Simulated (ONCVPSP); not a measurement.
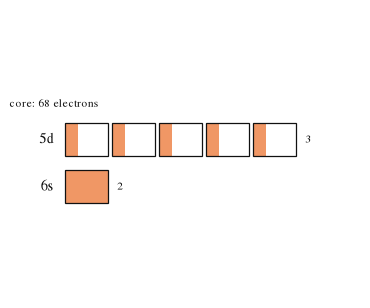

The valence shells of the reference configuration: a box for each of the 2l + 1 orbitals, shaded by the share of the shell that is filled, with the electron count at the right.

# Ta: pseudopotential generation (part 1 of 2)

- system: tantalum (Ta, Z = 73), core [Xe] 4f14, reference valence 5d3 6s2, valence charge 5.
- method: ONCV potential, LDA (Perdew-Wang 92), fully relativistic, made with ONCVPSP 4.0.1

Log (extracts):
```
ONCVPSP  (Optimized Norm-Conservinng Vanderbilt PSeudopotential)
relativistic version 4.0.1

#   n    l    f        energy (Ha)
    1    0    2.00    -2.4703720D+03
    2    0    2.00    -4.2419865D+02
    2    1    6.00    -3.5887755D+02    -4.0550914D+02
    3    0    2.00    -9.7151088D+01
    3    1    6.00    -7.8796702D+01    -8.8832866D+01
    3    2   10.00    -6.2525353D+01    -6.4713068D+01
    4    0    2.00    -1.9781656D+01
    4    1    6.00    -1.4034923D+01    -1.6354442D+01
    4    2   10.00    -7.9693079D+00    -8.3954011D+00
    4    3   14.00    -8.8112338D-01    -9.5409703D-01
    5    0    2.00    -2.6836006D+00
    5    1    6.00    -1.3626611D+00    -1.6874643D+00
    5    2    3.00    -1.3072024D-01    -1.5244763D-01
    6    0    2.00    -2.0633309D-01

Reference configufation results
  iterations    31
  all-electron total energy (Ha)   -1.56166482D+04

Begin loop to  construct optimized pseudo wave functions
and semi-local pseudopoentials for all angular momenta

   Wellstate for l =  0  n =  9 kap= -1
     eigenvalue =   3.2937
     asymptotic potential =   3.7937
     half-point radius =  4.7141

Calculating optimized projector #   1

 for l=   0

    Fraction of norm inside rc  0.398351
    Optimizing pswf for qcut=   2.00 a_B^-1,  ecut=   2.00 Ha
    Residual kinetic energy error=  3.43D-03 Ha

    Energy error per electron        Cutoff
         Ha          eV             Ha
         0.01000     0.27211        1.39
         0.00100     0.02721        5.11
         0.00010     0.00272       16.84
         0.00001     0.00027       33.48

Calculating optimized projector #   2

 for l=   0

    Fraction of norm inside rc  0.183135
    Optimizing pswf for qcut=   2.00 a_B^-1,  ecut=   2.00 Ha
    Residual kinetic energy error=  5.43D-01 Ha

    Energy error per electron        Cutoff
         Ha          eV             Ha
         0.01000     0.27211       17.82
         0.00100     0.02721       25.76
         0.00010     0.00272       50.58
         0.00001     0.00027      103.97

   Wellstate for l =  1  n =  6 kap= -2
     eigenvalue =   0.1100
     asymptotic potential =   0.6100
     half-point radius =  4.4071

   Wellstate for l =  1  n =  7 kap= -2
     eigenvalue =   0.8100
     asymptotic potential =   1.3100
     half-point radius =  5.1345

   Wellstate for l =  1  n =  8 kap= -2
     eigenvalue =   1.5100
     asymptotic potential =   2.0100
     half-point radius =  5.6336

Calculating optimized projector #   1

 for l=   1

    Fraction of norm inside rc  0.221534
    Optimizing pswf for qcut=   3.79 a_B^-1,  ecut=   7.19 Ha
    Residual kinetic energy error=  7.41D-04 Ha

    Energy error per electron        Cutoff
         Ha          eV             Ha
         0.01000     0.27211        3.82
         0.00100     0.02721        7.06
         0.00010     0.00272       27.09
         0.00001     0.00027       35.13

Calculating optimized projector #   2

 for l=   1

    Fraction of norm inside rc  0.224926
    Optimizing pswf for qcut=   3.79 a_B^-1,  ecut=   7.19 Ha
    Residual kinetic energy error=  5.41D-04 Ha

    Energy error per electron        Cutoff
         Ha          eV             Ha
         0.01000     0.27211        3.25
         0.00100     0.02721        5.18
         0.00010     0.00272       34.65
         0.00001     0.00027       42.74

Calculating optimized projector #   3

 for l=   1

    Fraction of norm inside rc  0.161060
    Optimizing pswf for qcut=   3.79 a_B^-1,  ecut=   7.19 Ha
    Residual kinetic energy error=  1.97D-03 Ha

    Energy error per electron        Cutoff
         Ha          eV             Ha
         0.01000     0.27211        5.27
         0.00100     0.02721        8.00
         0.00010     0.00272       35.52
         0.00001     0.00027       52.49

   Wellstate for l =  1  n =  6 kap=  1
     eigenvalue =   0.1100

   Wellstate for l =  1  n =  7 kap=  1
     eigenvalue =   0.7630

   Wellstate for l =  1  n =  8 kap=  1
     eigenvalue =   1.4617

Calculating optimized projector #   1

 for l=   1

    Fraction of norm inside rc  0.273266
    Optimizing pswf for qcut=   3.79 a_B^-1,  ecut=   7.19 Ha
    Residual kinetic energy error=  1.91D-04 Ha

    Energy error per electron        Cutoff
         Ha          eV             Ha
         0.01000     0.27211        1.43
         0.00100     0.02721        3.81
         0.00010     0.00272       15.33
         0.00001     0.00027       30.30

Calculating optimized projector #   2

 for l=   1

    Fraction of norm inside rc  0.246794
    Optimizing pswf for qcut=   3.79 a_B^-1,  ecut=   7.19 Ha
    Residual kinetic energy error=  1.33D-03 Ha

    Energy error per electron        Cutoff
         Ha          eV             Ha
         0.01000     0.27211        4.51
         0.00100     0.02721        7.63
         0.00010     0.00272       34.46
         0.00001     0.00027       42.12

Calculating optimized projector #   3

 for l=   1

    Fraction of norm inside rc  0.162413
    Optimizing pswf for qcut=   3.79 a_B^-1,  ecut=   7.19 Ha
    Residual kinetic energy error=  5.10D-03 Ha

    Energy error per electron        Cutoff
         Ha          eV             Ha
         0.01000     0.27211        6.38
         0.00100     0.02721        9.45
         0.00010     0.00272       41.69
         0.00001     0.00027       52.85

Calculating optimized projector #   1

 for l=   2

    Fraction of norm inside rc  0.692744
    Optimizing pswf for qcut=   5.30 a_B^-1,  ecut=  14.06 Ha
    Residual kinetic energy error=  2.13D-06 Ha

    Energy error per electron        Cutoff
         Ha          eV             Ha
         0.01000     0.27211        7.74
         0.00100     0.02721        9.99
         0.00010     0.00272       11.61
         0.00001     0.00027       13.42

Calculating optimized projector #   1

 for l=   2

    Fraction of norm inside rc  0.729360
    Optimizing pswf for qcut=   5.30 a_B^-1,  ecut=  14.06 Ha
    Residual kinetic energy error=  2.84D-06 Ha

    Energy error per electron        Cutoff
         Ha          eV             Ha
         0.01000     0.27211        8.01
         0.00100     0.02721       10.19
         0.00010     0.00272       11.79
         0.00001     0.00027       13.67

Construct Vanderbilt / Kleinmman-Bylander projectors

B matrix Hermiticity error, ll=  0  kap= -1
   1   2    1.3633D-04

  Orthonormal projector coefficients  6.3152E+00  1.5123E+00

B matrix Hermiticity error, ll=  1  kap= -2
   1   2    3.8176D-05
   1   3   -7.2646D-05
   2   3    3.9825D-05

  Orthonormal projector coefficients  2.7604E+02 -3.1664E+00  1.7486E+00

B matrix Hermiticity error, ll=  1  kap=  1
   1   2    4.0141D-05
   1   3   -7.6318D-05
   2   3    4.1796D-05

  Orthonormal projector coefficients -1.6770E+01 -3.0593E+00  1.6820E+00

 Orthonormal scalar projector coefficients, l =  1
  1.7903E+02 -3.4433E+00  1.6906E+00 -1.9475E-01 -4.8998E-02  2.5106E-03

 Orthonormal spin-orbit projector coefficients, l =  1
  1.9411E+02  9.9724E-01 -4.0947E-01  3.7053E-01  1.5486E-01 -4.3916E-02

 Orthonormal scalar projector coefficients, l =  2

 Orthonormal spin-orbit projector coefficients, l =  2

Pseudoatom total energy   -4.725643

Diagnostic tests using Vanderbilt-Kleinman-Bylander pseudopotentials
  relativistic with J = L +/- 1/2 projectors

   l  kap   rcore       rmatch      e in        delta e    norm test   slope test

   0  -1   2.8515398   2.9381188  -0.2063331   0.0000417   1.0000620   1.0013966
   0  -1   2.8515398   2.9381188   3.2936669   0.0006180   1.0001868   1.0001868

   1  -2   2.6068121   2.6859606   0.1100000   0.0000268   1.0001236   1.0001236
   1   1   2.6068121   2.6859606   0.0629775   0.0000220   1.0000773   1.0000773
run_diag_r: lschvkbbe ERROR   2   1  -2  60  8.09999990E-01  7.96552597E-01
   1  -2   2.6068121   2.6859606   0.8100000  -0.0134474   0.0050232   0.0052349
run_diag_r: lschvkbbe ERROR   2   1   1  60  7.61668647E-01  6.35501782E-01
   1   1   2.6068121   2.6859606   0.7616686  -0.1261669   0.0439680   0.0634182
run_diag_r: lschvkbbe ERROR   3   1  -2  60  1.50999999E+00  1.30899999E+00
   1  -2   2.6068121   2.6859606   1.5100000  -0.2010000   0.1176550   0.1966536
run_diag_r: lschvkbbe ERROR   3   1   1  60  1.46807230E+00  1.27126507E+00
   1   1   2.6068121   2.6859606   1.4680723  -0.1968072   0.1306459   0.2899922

   2  -3   2.6068121   2.6859606  -0.1307202  -0.0083952   1.0096104   0.9681415
   2   2   2.6068121   2.6859606  -0.1524476   0.0133321   0.9842467   1.0458620

Diagnostic tests using Vanderbilt-Kleinman-Bylander pseudopotentials
  relativistic with scalar and spin-orbit non-local projectors

   l  kap   rcore       rmatch      e in        delta e    norm test   slope test

   0  -1   2.8515398   2.9381188  -0.2063331   0.0000417   1.0000620   1.0013966
   0  -1   2.8515398   2.9381188   3.2936669   0.0006180   1.0001868   1.0001868

   1  -2   2.6068121   2.6859606   0.1100000  -0.0512985   1.0072956   1.0072956
run_diag_r: lschvkbbe ERROR   1   1   1  60  6.29775428E-02  1.19275297E-01
   1   1   2.6068121   2.6859606   0.0629775   0.0562978   0.9671526   0.7483667
run_diag_r: lschvkbbe ERROR   2   1  -2  60  8.09999990E-01  7.19297808E-01
   1  -2   2.6068121   2.6859606   0.8100000  -0.0907022   0.9853744   1.0835757
run_diag_r: lschvkbbe ERROR   2   1   1  60  7.61668647E-01  6.35501782E-01
   1   1   2.6068121   2.6859606   0.7616686  -0.1261669   0.0101381   0.0222706
run_diag_r: lschvkbbe ERROR   3   1  -2  60  1.50999999E+00  1.30899999E+00
   1  -2   2.6068121   2.6859606   1.5100000  -0.2010000   0.1479267   0.2111424
run_diag_r: lschvkbbe ERROR   3   1   1  60  1.46807230E+00  1.27126507E+00
   1   1   2.6068121   2.6859606   1.4680723  -0.1968072   0.0837464   0.2715989

   2  -3   2.6068121   2.6859606  -0.1307202  -0.0083952   1.0096104   0.9681415
   2   2   2.6068121   2.6859606  -0.1524476   0.0133321   0.9842467   1.0458620

Ghost test for J = L + 1/2

 Testing for bound ghosts
   n   l    E NL Schr. Eq   E Basis Diag.   E Cutoff

   1   0       -0.206291       -0.205251     22.97

       1                       -1.330247     57.76  WARNING - GHOST(-)
   2   1       -0.049912       -0.027195     57.76

 Testing for highly-localized positive-energy ghosts
       l    <radius>/rc     E Basis Diag.   E Cutoff

       0        0.885420        2.073920     22.97  WARNING - GHOST(+)

       1        0.348007      308.110910     57.76  WARNING - GHOST(+)

Ghost test for J = L - 1/2

 Testing for bound ghosts
   n   l    E NL Schr. Eq   E Basis Diag.   E Cutoff

   1   0       -0.206291       -0.205251     22.97

       1                       -1.858263     57.76  WARNING - GHOST(-)
   2   1       -0.066907       -0.051268     57.76

 Testing for highly-localized positive-energy ghosts
       l    <radius>/rc     E Basis Diag.   E Cutoff

       0        0.885420        2.073920     22.97  WARNING - GHOST(+)

       1        0.323270       21.629699     57.76  WARNING - GHOST(+)

Test configuration 0

   n   l kap    f        eae           eps        diff
   1   0  -1  2.0000-2470.37195927
   2   0  -1  2.0000 -424.19864620
   2   1  -2  4.0000 -358.87755091
   2   1   1  2.0000 -405.50913646
   3   0  -1  2.0000  -97.15108800
   3   1  -2  4.0000  -78.79670160
   3   1   1  2.0000  -88.83286606
   3   2  -3  6.0000  -62.52535313
   3   2   2  4.0000  -64.71306811
   4   0  -1  2.0000  -19.78165645
   4   1  -2  4.0000  -14.03492319
   4   1   1  2.0000  -16.35444236
   4   2  -3  6.0000   -7.96930793
   4   2   2  4.0000   -8.39540111
   4   3  -4  8.0000   -0.88112338
   4   3   3  6.0000   -0.95409703
   5   0  -1  2.0000   -2.68360058
   5   1  -2  4.0000   -1.36266115
   5   1   1  2.0000   -1.68746428
   5   2  -3  1.8000   -0.13072024   -0.13911548   -8.40E-03
   5   2   2  1.2000   -0.15244763   -0.13911548    1.33E-02
   6   0  -1  2.0000   -0.20633309   -0.20629136    4.17E-05

    Total energies and differences
      AE_ref= -1.56166482E+04  AE_tst= -1.56166482E+04  dif=  0.00E+00
      PS_ref= -4.72564322E+00  PS_tst= -4.72564322E+00  dif=  8.88E-16
      PSP excitation error= -8.88E-16

Test configuration 1

   n   l kap    f        eae           eps        diff
   1   0  -1  2.0000-2470.64202959
   2   0  -1  2.0000 -424.46669959
   2   1  -2  4.0000 -359.14564480
   2   1   1  2.0000 -405.77737121
   3   0  -1  2.0000  -97.41915279
   3   1  -2  4.0000  -79.06476637
   3   1   1  2.0000  -89.10093746
   3   2  -3  6.0000  -62.79330563
   3   2   2  4.0000  -64.98101592
   4   0  -1  2.0000  -20.04976459
   4   1  -2  4.0000  -14.30300754
   4   1   1  2.0000  -16.62253996
   4   2  -3  6.0000   -8.23730852
   4   2   2  4.0000   -8.66341256
   4   3  -4  8.0000   -1.14902068
   4   3   3  6.0000   -1.22200066
   5   0  -1  2.0000   -2.95135626
   5   1  -2  4.0000   -1.63062548
   5   1   1  2.0000   -1.95539850
   5   2  -3  1.8000   -0.38597746   -0.39562496   -9.65E-03
   5   2   2  1.2000   -0.40965210   -0.39562496    1.40E-02
   6   0  -1  1.0000   -0.43741303   -0.43672754    6.85E-04

    Total energies and differences
      AE_ref= -1.56166482E+04  AE_tst= -1.56163286E+04  dif=  3.20E-01
      PS_ref= -4.72564322E+00  PS_tst= -4.40640027E+00  dif=  3.19E-01
      PSP excitation error=  3.28E-04

Test configuration 2

   n   l kap    f        eae           eps        diff
   1   0  -1  2.0000-2470.95459583
   2   0  -1  2.0000 -424.77648603
   2   1  -2  4.0000 -359.45549461
   2   1   1  2.0000 -406.08742673
   3   0  -1  2.0000  -97.72855280
   3   1  -2  4.0000  -79.37416336
   3   1   1  2.0000  -89.41036751
   3   2  -3  6.0000  -63.10260968
   3   2   2  4.0000  -65.29032453
   4   0  -1  2.0000  -20.35921736
   4   1  -2  4.0000  -14.61245622
   4   1   1  2.0000  -16.93198528
   4   2  -3  6.0000   -8.54666304
   4   2   2  4.0000   -8.97277610
   4   3  -4  8.0000   -1.45807914
   4   3   3  6.0000   -1.53108291
   5   0  -1  2.0000   -3.25969115
   5   1  -2  4.0000   -1.93782889
   5   1   1  2.0000   -2.26327524
   5   2  -3  1.8000   -0.67410509   -0.68523087   -1.11E-02
   5   2   2  1.2000   -0.70002666   -0.68523087    1.48E-02
   6   0  -1  0.0000   -0.68934305   -0.68934305    0.00E+00

    Total energies and differences
      AE_ref= -1.56166482E+04  AE_tst= -1.56157664E+04  dif=  8.82E-01
      PS_ref= -4.72564322E+00  PS_tst= -3.84538468E+00  dif=  8.80E-01
      PSP excitation error=  1.58E-03

Test configuration 3

   n   l kap    f        eae           eps        diff
   1   0  -1  2.0000-2471.41921927
   2   0  -1  2.0000 -425.24293835
   2   1  -2  4.0000 -359.92197302
   2   1   1  2.0000 -406.55387334
   3   0  -1  2.0000  -98.19167327
   3   1  -2  4.0000  -79.83726046
   3   1   1  2.0000  -89.87365245
   3   2  -3  6.0000  -63.56631468
   3   2   2  4.0000  -65.75412427
   4   0  -1  2.0000  -20.82234230
   4   1  -2  4.0000  -15.07585609
   4   1   1  2.0000  -17.39518063
   4   2  -3  6.0000   -9.01031750
   4   2   2  4.0000   -9.43636901
   4   3  -4  8.0000   -1.92051743
   4   3   3  6.0000   -1.99364186
   5   0  -1  2.0000   -3.71768590
   5   1  -2  4.0000   -2.38368028
   5   1   1  2.0000   -2.71522611
   5   2  -3  1.2000   -1.06948721   -1.07729604   -7.81E-03
   5   2   2  0.8000   -1.09991807   -1.07729605    2.26E-02
   6   0  -1  0.0000   -1.00806317   -1.00806317    0.00E+00

    Total energies and differences
      AE_ref= -1.56166482E+04  AE_tst= -1.56148874E+04  dif=  1.76E+00
      PS_ref= -4.72564322E+00  PS_tst= -2.96737069E+00  dif=  1.76E+00
      PSP excitation error=  2.54E-03

Test configuration 4

   n   l kap    f        eae           eps        diff
   1   0  -1  2.0000-2470.50094642
   2   0  -1  2.0000 -424.32670964
   2   1  -2  4.0000 -359.00563198
   2   1   1  2.0000 -405.63728066
   3   0  -1  2.0000  -97.27920488
   3   1  -2  4.0000  -78.92481882
   3   1   1  2.0000  -88.96098346
   3   2  -3  6.0000  -62.65341152
   3   2   2  4.0000  -64.84112303
   4   0  -1  2.0000  -19.90979381
   4   1  -2  4.0000  -14.16304622
   4   1   1  2.0000  -16.48257405
   4   2  -3  6.0000   -8.09739011
   4   2   2  4.0000   -8.52348897
   4   3  -4  8.0000   -1.00917687
   4   3   3  6.0000   -1.08215160
   5   0  -1  2.0000   -2.81165305
   5   1  -2  4.0000   -1.49097593
   5   1   1  2.0000   -1.81568097
   5   2  -3  1.8000   -0.25350071   -0.26250838   -9.01E-03
   5   2   2  1.2000   -0.27617166   -0.26250838    1.37E-02
   6   0  -1  1.5000   -0.31842225   -0.31811255    3.10E-04

    Total energies and differences
      AE_ref= -1.56166482E+04  AE_tst= -1.56165173E+04  dif=  1.31E-01
      PS_ref= -4.72564322E+00  PS_tst= -4.59486149E+00  dif=  1.31E-01
      PSP excitation error=  8.40E-05
```

(Continued in part 2.) Outcome of the run: generated, with a ghost state; no spin-orbit splitting in 5d; the pseudo-atom misses its reference levels by up to 0.36 eV (5d).

Run time: the ONCVPSP run behind this needed 6.5 s of wall time on one thread (processor not recorded).
